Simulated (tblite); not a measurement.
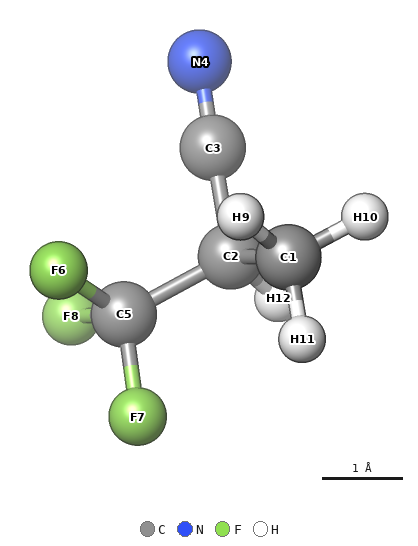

Fig. 1: The structure as given in the input (ball-and-stick view, seen at a tilt; atoms are numbered from 1 in the order of the input). Bond lengths as drawn: C–C 1.45 to 1.53 Å, C–F 1.34 Å, C–H 1.09 to 1.10 Å and C–N 1.14 Å.

Molecular dynamics of C$_{4}$H$_{4}$F$_{3}$N

The run: molecular dynamics of C$_{4}$H$_{4}$F$_{3}$N. Method and program: GFN2-xTB Langevin dynamics, gas phase (tblite 0.8.0).

It belongs to a series of runs on one base structure; here: constitutional isomer.

Input file
```
{"job": {"kind": "md", "xc": "GFN2-xTB", "basis": "xTB", "temperature": 200, "steps": 2000, "every": 50}, "charge": 0, "multiplicity": 1}
C      1.353533    -0.007188     0.207651
C     -0.020663     0.295923    -0.399765
C     -0.547414     1.540479     0.125062
N     -0.939301     2.523554     0.550196
C     -1.001060    -0.837695    -0.089414
F     -1.167361    -1.030848     1.222259
F     -0.568805    -2.000979    -0.599275
F     -2.212713    -0.617594    -0.613469
H      1.275862    -0.098697     1.289129
H      2.045562     0.797343    -0.026888
H      1.740444    -0.938589    -0.199098
H      0.043113     0.373604    -1.492414
```

The first line tells a small driver script what to run in tblite; the rest is the geometry in Å.

Launch command:
```bash
OMP_NUM_THREADS=1 python <driver script> task.json out
```

Log
```
t/fs     T/K      E/eV
    0.0   174.3   -753.57879
   25.0    76.8   -753.35931
   50.0   181.8   -753.38555
   75.0   109.5   -753.37359
  100.0   161.2   -753.42189
  125.0   156.2   -753.44389
  150.0   135.0   -753.38607
  175.0   180.4   -753.36341
  200.0   147.4   -753.32182
  225.0   163.8   -753.33189
  250.0   177.3   -753.37871
  275.0   116.9   -753.38648
  300.0   123.3   -753.38222
  325.0   161.2   -753.39536
  350.0   154.7   -753.40442
  375.0   200.8   -753.41309
  400.0   221.4   -753.29149
  425.0   212.0   -753.28664
  450.0   223.2   -753.30890
  475.0   246.1   -753.42053
  500.0   204.3   -753.33347
  525.0   186.4   -753.37100
  550.0   174.3   -753.36959
  575.0   184.8   -753.32584
  600.0   185.8   -753.24178
  625.0   208.1   -753.29404
  650.0   191.1   -753.26400
  675.0   201.3   -753.22225
  700.0   302.6   -753.42876
  725.0   205.8   -753.28300
  750.0   215.4   -753.33038
  775.0   188.6   -753.30469
  800.0   136.5   -753.25224
  825.0   164.7   -753.36384
  850.0   127.2   -753.25397
  875.0   247.6   -753.35005
  900.0   156.7   -753.31979
  925.0   189.4   -753.34041
  950.0   205.3   -753.31448
  975.0   212.5   -753.30756
 1000.0   268.5   -753.37668
```

Trajectory as extended XYZ (Å, eV, eV/Å), 8 of the 41 frames kept, from step=0 to step=40
```
12
Properties=species:S:1:pos:R:3:forces:R:3 step=0 time_fs=0.0 energy=-753.57879 temperature=174.3
C     1.3535   -0.0072    0.2077   -0.0015  -0.0023  -0.0002
C    -0.0207    0.2959   -0.3998   -0.0015   0.0000   0.0012
C    -0.5474    1.5405    0.1251   -0.0022   0.0003   0.0013
N    -0.9393    2.5236    0.5502    0.0001   0.0028  -0.0001
C    -1.0011   -0.8377   -0.0894   -0.0009  -0.0015  -0.0004
F    -1.1674   -1.0308    1.2223    0.0029   0.0025  -0.0026
F    -0.5688   -2.0010   -0.5993   -0.0038   0.0011  -0.0001
F    -2.2127   -0.6176   -0.6135    0.0029  -0.0025  -0.0007
H     1.2759   -0.0987    1.2891    0.0004   0.0026   0.0008
H     2.0456    0.7973   -0.0269   -0.0012  -0.0011   0.0008
H     1.7404   -0.9386   -0.1991    0.0039  -0.0017  -0.0021
H     0.0431    0.3736   -1.4924    0.0008  -0.0002   0.0021
12
Properties=species:S:1:pos:R:3:forces:R:3 step=6 time_fs=150.0 energy=-753.38607 temperature=135.0
C     1.0658    0.2366    0.0835    0.9607   0.5257   0.3541
C    -0.3800    0.4786   -0.4089    0.7777  -0.2798   0.6979
C    -0.8647    1.6487    0.2753    0.0097  -0.8804  -0.9295
N    -1.2746    2.5858    0.7541   -0.4606   1.3014   0.8223
C    -1.2249   -0.7280   -0.0082    0.8626  -0.7905   0.2941
F    -1.2275   -0.9542    1.3285    0.1665   0.0909  -0.5967
F    -0.7553   -1.8755   -0.5950   -0.1201   0.6199   0.3975
F    -2.4690   -0.6259   -0.3774   -1.1491   0.1422  -0.3315
H     1.1947    0.2451    1.2273   -0.5010  -0.1437  -1.7740
H     1.7394    1.0305   -0.3237   -0.5906  -0.4911   0.3869
H     1.4139   -0.7044   -0.3473    0.0273   0.0111   0.3572
H    -0.4300    0.6171   -1.5022    0.0167  -0.1057   0.3216
12
Properties=species:S:1:pos:R:3:forces:R:3 step=11 time_fs=275.0 energy=-753.38648 temperature=116.9
C     1.0284    0.3534   -0.0300   -0.6398   0.7590   0.5908
C    -0.4814    0.4476   -0.2974   -0.2742  -0.3375   0.8016
C    -1.0731    1.5556    0.4428    0.5268  -0.4109  -0.2246
N    -1.4577    2.3655    1.1435   -0.2247   0.3413   0.0666
C    -1.2832   -0.8115    0.1422   -0.8073   0.6933  -0.6841
F    -1.2724   -1.1017    1.4551    0.0800   0.1061  -0.9833
F    -0.8917   -1.8582   -0.5785    0.2887  -0.4491   0.4030
F    -2.5974   -0.6294   -0.2531    0.8049  -0.1130   0.7077
H     1.2328    0.4675    1.0229   -0.0380   0.0782   0.4888
H     1.5017    1.1896   -0.5294    0.2243  -0.1379  -0.2453
H     1.4216   -0.5923   -0.3047    0.3072  -0.6716  -0.6429
H    -0.6392    0.5272   -1.3673   -0.2478   0.1420  -0.2784
12
Properties=species:S:1:pos:R:3:forces:R:3 step=17 time_fs=425.0 energy=-753.28664 temperature=212.0
C     0.7891    0.1638    0.2863    0.2833   1.6013   0.4836
C    -0.6692    0.3531   -0.0973    0.0871   0.3201   1.6123
C    -1.2521    1.2700    0.8400   -0.0806   0.4734  -0.4605
N    -1.6584    2.0708    1.5350   -0.3122   0.4003   0.6221
C    -1.4558   -0.9150   -0.0325   -0.1453  -0.0954  -0.4771
F    -1.4999   -1.4481    1.1792    0.1255  -0.5467  -0.0221
F    -0.9357   -1.7505   -0.9403    0.0577  -0.8858   0.2557
F    -2.7131   -0.7155   -0.4290   -0.5332  -0.0349   0.0409
H     0.8856   -0.2912    1.2747    0.0769  -0.3024  -0.4356
H     1.2716    1.1851    0.3791   -0.4212  -1.0996  -0.2824
H     1.1929   -0.3616   -0.5458    0.9626  -0.6421  -0.0644
H    -0.7644    0.6729   -1.0972   -0.1005   0.8119  -1.2725
12
Properties=species:S:1:pos:R:3:forces:R:3 step=23 time_fs=575.0 energy=-753.32584 temperature=184.8
C     0.8676   -0.4148    0.5457   -0.6883  -1.7233   0.3535
C    -0.5042    0.1235    0.1595   -0.0596   0.6748  -0.4343
C    -1.1901    1.1313    0.9789    1.2875  -0.9238  -0.2749
N    -1.6551    1.9218    1.6465   -0.4446   0.5155   0.3554
C    -1.4608   -1.0064   -0.0270   -1.5771  -0.6396  -0.3702
F    -1.9065   -1.5516    1.1083    0.5058  -0.2778   0.2282
F    -0.9960   -1.9853   -0.8162    0.2268  -0.0737   0.2573
F    -2.6021   -0.6126   -0.6362    0.0340   0.3106  -0.2271
H     0.7833   -0.9957    1.4762    0.2333   0.5949   0.0951
H     1.5735    0.3754    0.5899    0.6298   0.3660   0.1711
H     1.1496   -1.2045   -0.1899    0.0188   0.8903   0.1866
H    -0.3712    0.5642   -0.8293   -0.1664   0.2862  -0.3407
12
Properties=species:S:1:pos:R:3:forces:R:3 step=29 time_fs=725.0 energy=-753.28300 temperature=205.8
C     0.6043   -0.3452    0.6633    0.5522  -0.6405  -1.4019
C    -0.6760    0.1611    0.0329   -0.9633  -0.3660  -0.2727
C    -1.2914    1.1857    0.8606    0.8400  -2.3045  -1.5246
N    -1.7665    2.0063    1.4595   -1.0900   1.9721   1.5392
C    -1.6859   -1.0359   -0.3365    1.2024   1.6403   1.9153
F    -2.0133   -1.7872    0.7625    0.1523   0.5847  -0.9747
F    -1.1508   -1.8032   -1.2373    0.8123  -1.1774  -0.6287
F    -2.7576   -0.5402   -0.8914   -1.3616   0.3316  -0.0398
H     0.4890   -0.5191    1.7047    0.0010  -0.2172   0.7371
H     1.3858    0.3783    0.4625    0.1504   0.1569   0.3180
H     0.9187   -1.2701    0.1319   -0.2097   0.3834   0.5129
H    -0.4551    0.6904   -0.9058   -0.0860  -0.3634  -0.1801
12
Properties=species:S:1:pos:R:3:forces:R:3 step=34 time_fs=850.0 energy=-753.25397 temperature=127.2
C     0.6026   -0.4450    0.6351   -0.9252  -1.0068  -0.9405
C    -0.6087    0.1858   -0.1260   -0.1940   0.1139   1.6556
C    -1.2920    1.0988    0.8045    1.8265  -1.9417  -2.3292
N    -1.7385    1.8500    1.5006   -1.4229   2.0666   2.0902
C    -1.6594   -0.8486   -0.4667   -0.4019  -0.1671   1.2244
F    -2.0280   -1.5274    0.6702    0.3643   0.0050  -0.7367
F    -1.3132   -1.6837   -1.3990    1.2272  -1.5908  -0.6280
F    -2.7766   -0.3664   -0.9592   -1.1969   1.2154   0.0153
H     0.3365   -0.7413    1.6439   -0.1247   0.3895   0.1477
H     1.4552    0.1846    0.6086    0.4920   0.7024   0.1583
H     0.8862   -1.3861    0.1505   -0.0557   0.1448  -0.2105
H    -0.3710    0.7532   -1.0098    0.4113   0.0688  -0.4467
12
Properties=species:S:1:pos:R:3:forces:R:3 step=40 time_fs=1000.0 energy=-753.37668 temperature=268.5
C     0.3610   -0.9274    1.1397   -0.7141   0.6999  -0.1170
C    -0.4972   -0.0680    0.1803   -0.1310  -0.1121   0.4186
C    -0.9899    1.1560    0.8330    0.0429  -0.2190   0.5767
N    -1.2816    2.0538    1.4878    0.1791  -0.7551  -0.8188
C    -1.6130   -0.9882   -0.3503   -0.1647   0.8730  -0.5821
F    -2.4033   -1.4292    0.6104   -0.1402  -0.3602   0.3577
F    -1.1063   -2.0386   -1.0122    0.0014   0.0489   0.2353
F    -2.4316   -0.3660   -1.2346    0.3055  -0.0173   0.1445
H    -0.2742   -1.3543    1.8751   -0.7965  -0.9345   0.4252
H     0.9766   -0.3147    1.7561    1.0224   0.5817  -0.1141
H     0.8878   -1.6707    0.5692    0.2732  -0.1718   0.0555
H     0.1382    0.1939   -0.6498    0.1219   0.3667  -0.5816
```

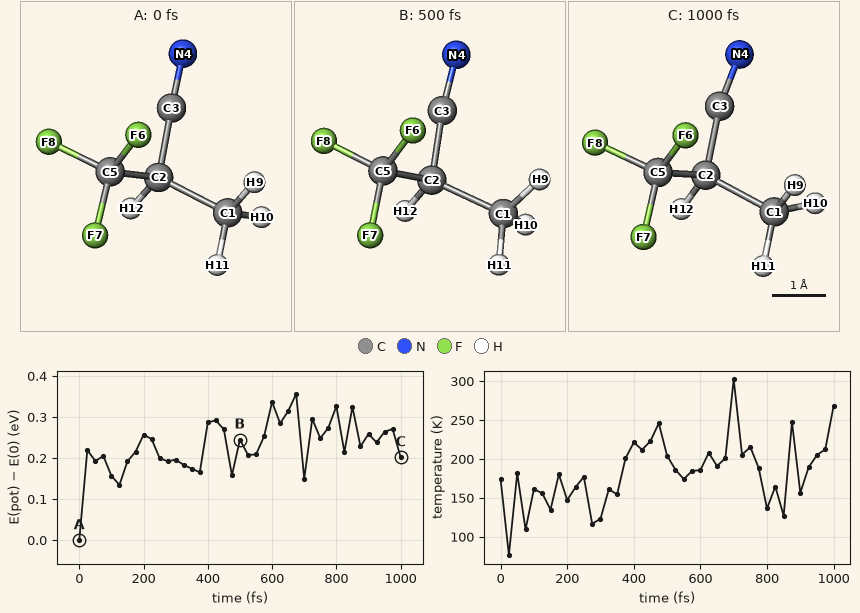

Fig. 2: Frames of the molecular dynamics (ball-and-stick, seen at a tilt) above the curves, on which the letters mark them. The trajectory kept here has 41 frames over 1000 fs. The temperature starts at 174 K, ranges from 77 to 303 K and averages 198 K over the second half. The potential energy ends 0.202 eV above its first value. After an unweighted best fit of the last frame on the first, the root-mean-square displacement is 0.13 Å, and H10 has moved furthest (0.28 Å).

Results in brief

| quantity | value |
| --- | --- |
| outcome | finished |
| mean temperature over the second half | 198 K |
| trajectory | 41 frames kept, 1000 fs |
| hardware | 1 CPU thread, shared host |
| wall time | 6.9 s |
| peak memory | 0.18 GiB |

Hardware used: one thread of Arm Neoverse V2. The machine was shared with other jobs.
